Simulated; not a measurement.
# FeCo/CdF₂/FeCo, plane by plane

A film of CdF₂ between FeCo on both sides, with empty space beyond the electrodes. The atoms were relaxed with PBE.

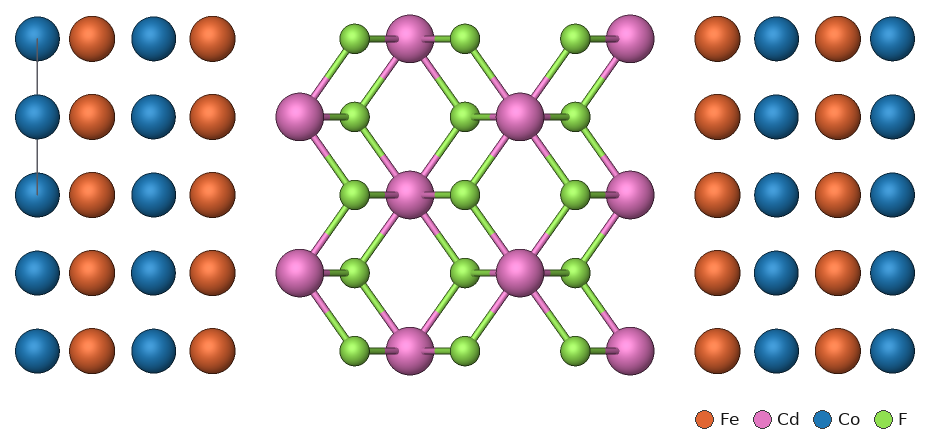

CdF₂ has the fluorite structure here. Left to right the picture shows four planes of FeCo, seven planes that each hold Cd or F, and four planes of FeCo. From its first to its last plane the CdF₂ film measures 8.22 Å. On both sides the electrode's nearest plane stands 2.17 Å away. To share one net in the plane, the materials are stretched (+) or compressed (−) along the interface: FeCo by −3.4 %.

```
plane  atoms  distance to the next (Å)
    1   2 Co                      1.36
    2   2 Fe                      1.53
    3   2 Co                      1.47
    4   2 Fe                      2.17
    5   1 Cd                      1.36
    6    2 F                      1.38
    7   1 Cd                      1.37
    8    2 F                      1.37
    9   1 Cd                      1.38
   10    2 F                      1.36
   11   1 Cd                      2.17
   12   2 Fe                      1.47
   13   2 Co                      1.53
   14   2 Fe                      1.36
   15   2 Co
```

Measured cost: 19 s on 1 × NVIDIA GB200 with 8 threads of Arm Neoverse V2, shared host (relaxation of atoms, PBE, spin-polarised, Cd2Fe4Co4F3, 26 atoms, k-mesh 6×6×1, cutoff 420 eV).
